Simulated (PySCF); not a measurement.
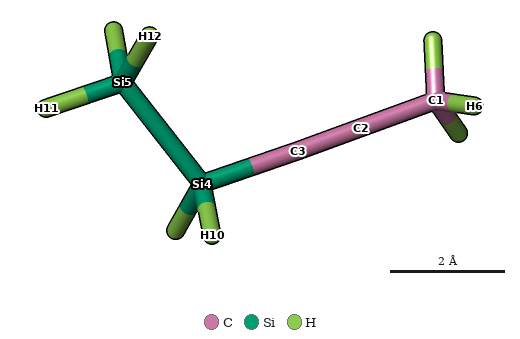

*The input geometry (stick view, seen at a tilt; atoms are numbered from 1 in the order of the input).*

Bond lengths as drawn: C–C 1.21 to 1.45 Å, C–H 1.09 Å, C–Si 1.85 Å, H–Si 1.47 Å and Si–Si 2.31 Å.

**C3H8Si2: excited-state calculation**

- system: C3H8Si2, SMILES CC#C[SiH2][SiH3]
- method: TDDFT BP86/pcSseg-0, vertical, gas phase, core orbitals frozen in the response (PySCF 2.14.0)

The geometry comes from this level: GFN2-xTB. It belongs to a series of runs on one base structure; here: BP86/pcSseg-0; 1 states.

**Log**
```
coarse grid: 11472 points
cycle   1  E = -697.0623234662  dE =  1.221e-01  |g| = 4.015e-01  |ddm| = 3.838e+00
cycle   2  E = -697.0126941125  dE =  4.963e-02  |g| = 5.675e-01  |ddm| = 1.263e+00
cycle   3  E = -697.0941365471  dE = -8.144e-02  |g| = 2.317e-01  |ddm| = 8.552e-01
cycle   4  E = -697.1080763212  dE = -1.394e-02  |g| = 3.212e-02  |ddm| = 2.602e-01
cycle   5  E = -697.1083927330  dE = -3.164e-04  |g| = 5.719e-03  |ddm| = 6.459e-02
cycle   6  E = -697.1084059697  dE = -1.324e-05  |g| = 1.680e-03  |ddm| = 1.490e-02
cycle   7  E = -697.1084068284  dE = -8.587e-07  |g| = 3.468e-04  |ddm| = 2.590e-03
final grid: 100456 points
cycle   8  E = -697.1864788260  dE = -1.025e-05  |g| = 2.713e-03  |ddm| = 1.883e-02
cycle   9  E = -697.1864770861  dE =  1.740e-06  |g| = 3.622e-03  |ddm| = 6.461e-03
cycle  10  E = -697.1864805306  dE = -3.444e-06  |g| = 2.788e-04  |ddm| = 3.751e-03
cycle  11  E = -697.1864805376  dE = -6.928e-09  |g| = 2.476e-04  |ddm| = 5.149e-04
cycle  12  E = -697.1864805523  dE = -1.471e-08  |g| = 4.775e-05  |ddm| = 2.620e-04
cycle  13  E = -697.1864805530  dE = -6.928e-10  |g| = 7.638e-06  |ddm| = 7.704e-05
```

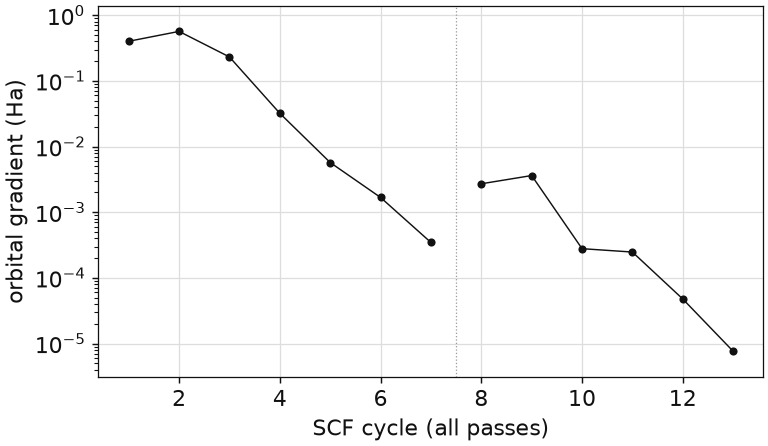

*Convergence of the self-consistent field: orbital gradient against the SCF cycle. The dotted line marks the change from a coarse to the final integration grid.*

The first 7 cycles use a coarse grid, the final grid takes over at cycle 8, and the field converges after 13 cycles in all.

```
converged SCF energy = -697.1864805530

Static polarisability (au): isotropic 82.916, principal 61.378 73.451 113.917

Singlet excitations
state   eV       nm        f      main configurations
  1   5.9826    207.2   0.00069   H->L+1 0.57, H-1->L 0.42
```

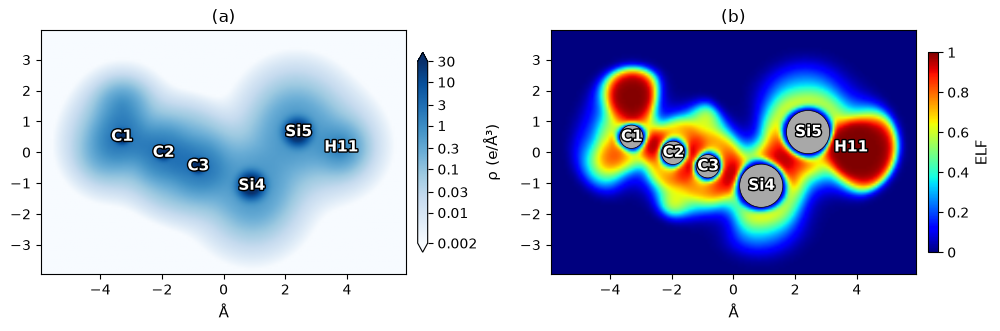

*(a) electron density; (b) electron localisation function on the plane of atoms Si4, Si5 and H11. Grey discs, where drawn, cover atomic cores.*

Atoms in the plane: C, Si and H. Si–Si (2.31 Å): ρ is about 0.48 e/Å³ halfway; the ELF peaks at about 0.95 between the atoms, which marks localised, shared-pair bonding. Si–H (1.47 Å): ρ is about 0.72 e/Å³ halfway; the ELF climbs to about 1 towards the hydrogen, as it does in any bond to H.

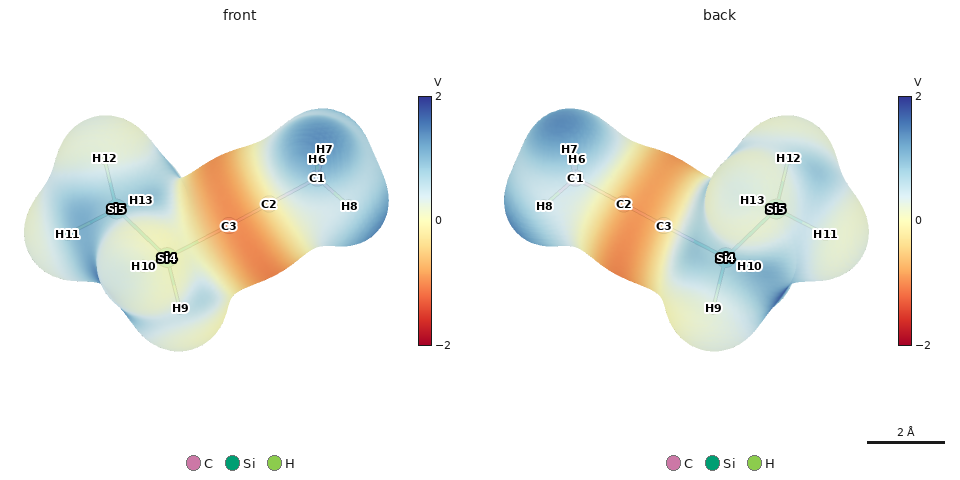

*The molecular electrostatic potential painted on the density surface at 0.004 e/bohr³, seen at a tilt and from behind; red is negative and blue positive.*

A positive charge is drawn to the negative regions and a negative charge to the positive ones.

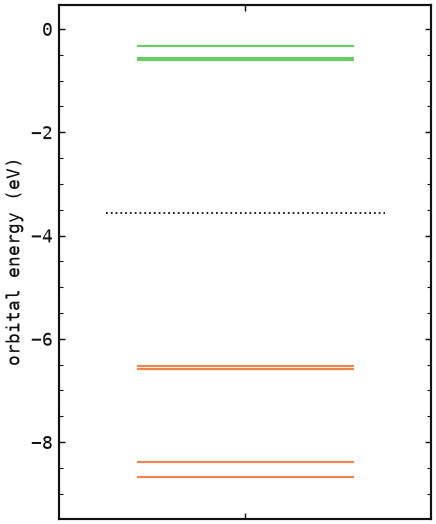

*Orbital energies near the frontier; the dotted line parts filled from empty levels, and levels within 0.02 eV of each other stand side by side.*

Highest filled −6.52 eV, lowest empty −0.61 eV, 5.91 eV apart.

This output came from the following input.

**Input**
```
{"job": {"kind": "uv", "xc": "BP86", "basis": "pcSseg-0", "nstates": 1, "ntriplets": 0, "tda": false}, "charge": 0, "multiplicity": 1}
C      2.983642     0.700567    -0.243502
C      1.698984     0.113747     0.069429
C      0.628638    -0.375598     0.330901
Si    -1.025262    -1.098605     0.715247
Si    -2.722857     0.217348    -0.132679
H      3.377257     1.222765     0.628688
H      2.879116     1.411305    -1.063582
H      3.688769    -0.077049    -0.537443
H     -1.014591    -2.460651     0.155904
H     -1.079126    -1.236187     2.180163
H     -4.040463    -0.353361     0.168019
H     -2.721710     1.573684     0.421745
H     -2.656786     0.362520    -1.589211
```

The first line tells a small driver script what to run in PySCF; the rest is the geometry in Å.

Command:
```bash
OMP_NUM_THREADS=1 python <driver script> task.json out
```

**Key numbers**

| quantity | value |
| --- | --- |
| outcome | converged |
| total energy | −697.186481 hartree |
| HOMO | −6.52 eV |
| LUMO | −0.61 eV |
| dipole moment | 1.21 D |
| mean polarisability | 82.92 a.u. |
| lowest excitation | 5.98 eV |
| hardware | 1 CPU thread, shared host |
| wall time | 8.9 s |
| peak memory | 0.41 GiB |

Settings chosen away from the usual ones: BP86/pcSseg-0; 1 states.

Hardware used: one thread of Arm Neoverse V2. The machine was shared with other jobs.
